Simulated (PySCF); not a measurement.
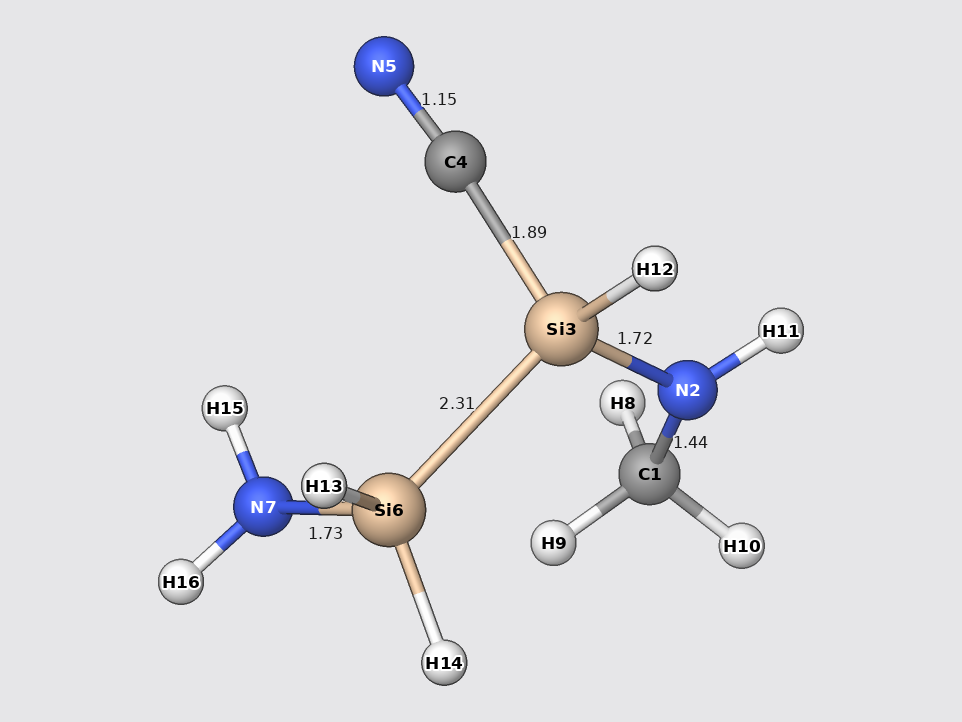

The numbers beside the sticks are distances in Å. Sticks don't show bond order. The geometry was computed by an optimisation with GFN2-xTB. No frequency run is at hand to confirm it as a minimum.

Assign a bond order to each marked bond.

Answer. C1–N2 single; N2–Si3 single; Si3–C4 single; Si3–Si6 single; C4–N5 triple; Si6–N7 single.

Write the SMILES.

Answer. CN[Si@@H](C#N)[SiH2]N

The TDDFT CAM-B3LYP/def2-SVPD run behind this (16 atoms in its input) took 1.8 min on one thread of Arm Neoverse N1, with a peak memory of 0.99 GiB. The host was shared with other jobs.
